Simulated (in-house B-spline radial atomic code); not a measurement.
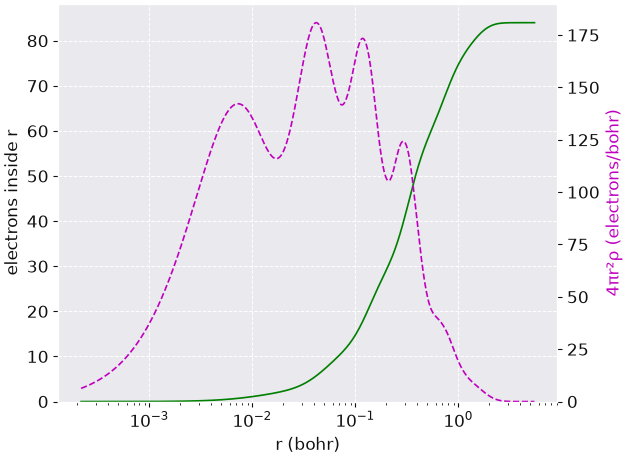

System: the U⁸⁺ ion, configuration [Xe] 4f14 5d10 6s2 6p4 (high spin). Theory: scalar-relativistic (spin-free one-electron X2C) AM05, spin-polarised, spherical fractional occupations, Fermi nucleus, basis-set limit (computed with an in-house B-spline radial code). Radial functions and radii carry no picture-change correction.

The plot shows the number of electrons inside radius r (solid) and the radial density 4πr²ρ (dashed).

What does the plot show?

The count levels off at 84 electrons. Half of them lie within 0.310 bohr, 90 % within 1.05 bohr and 99 % within 2.01 bohr. The radial density has minima at 0.017, 0.074 and 0.21 bohr, where the count stands at 2.0, 10.9 and 30.3; these part the shells that the density resolves.

Timing: the calculation behind this needed 0.36 s of wall time on one thread (processor not recorded).
